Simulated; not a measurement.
# Which band structure is which?

MoTeS and WTeS in single layers of one structure, both calculated with the PBEsol functional. They differ in one element alone, Mo and W, which stand in one column of the periodic table. Each panel has its zero at its own valence-band top.

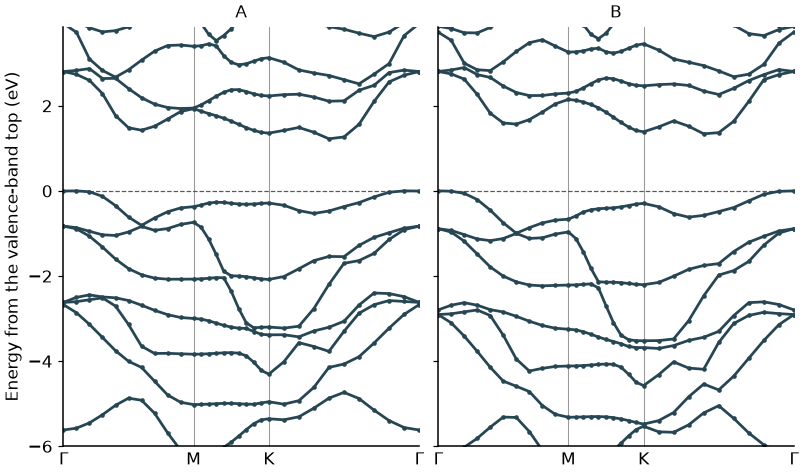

**Which panel shows which compound? The gap rises down the column in these runs.**

A is MoTeS and B is WTeS.

| compound | a (Å) | gap on the path (eV) | kind | valence top | conduction bottom |
| --- | --- | --- | --- | --- | --- |
| MoTeS | 3.28 | 1.22 | indirect | between Γ and K (about 10 % of the way from Γ) | between K and Γ (about 40 % of the way from K) |
| WTeS | 3.32 | 1.34 | indirect | Γ | between K and Γ (about 40 % of the way from K) |

Both gaps are indirect on this path. Spin–orbit coupling is left out, which matters most for the heaviest of them.

Run times and hardware (SCF and bands, PBEsol, 3 atoms, k-mesh 6×6×1, cutoff 420 eV), on shared hosts:

| formula | hardware | wall time |
| --- | --- | --- |
| TeMoS | 8 threads of Arm Neoverse V1 | 2.3 s |
| TeWS | 4 threads of Arm Neoverse V2 | 3.6 s |
